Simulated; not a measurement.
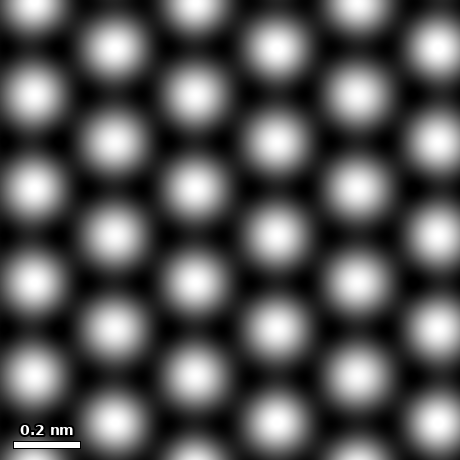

Phase-contrast TEM-like image of AcSe₂ (R-3m, No. 166) along [001]. Simulated in the weak-phase-object approximation with neutral-atom potentials: 80 kV, Cs = −40 µm, defocus +155 Å (negative is underfocus), defocus spread 15 Å, aperture 0.65 1/Å. Atomic positions: a calculation's starting geometry; the starting structure was generated, so it need not be a known form of this composition.

Do the atom columns appear dark or bright, and why?

Bright. With negative Cs and overfocus sin χ is positive over the pass band, so the strongest columns (Ac + 2 Se) come out brighter than the background.

What point resolution do these settings give, and which lattice spacings pass?

About 1.5 Å (0.66 |Cs|^(1/4) λ^(3/4) with λ = 0.0418 Å). The spacings that carry visible contrast are {110} at 2.47 Å.

Timing: the PBEsol single point behind this (3 atoms in its input) needed 2.2 s of wall time on 4 threads of Arm Neoverse V2. The host was shared, so the time is rough. The program was a development build.
